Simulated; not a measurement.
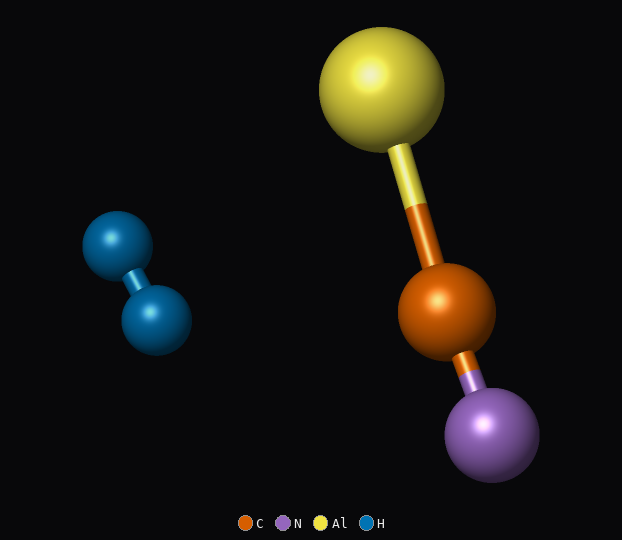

Figure made from data computed with an electronic-structure code.

A ball-and-stick model of a molecule. Every bond is drawn as one stick, whatever its order.

**Give the formula.**

CH2AlN, 5 atoms: 1 carbon, 2 hydrogen, 1 aluminium and 1 nitrogen. Judged by distances it falls into 2 fragments: CAlN, H2.

**Which point group does it belong to?**

Cs.

Time and hardware: the PBE0-D4/def2-TZVP run behind this (5 atoms in its input) took 2.1 min of wall time on 2 threads of Intel Xeon Platinum 8259CL. The host was shared, so the time is rough. The program was a development build.
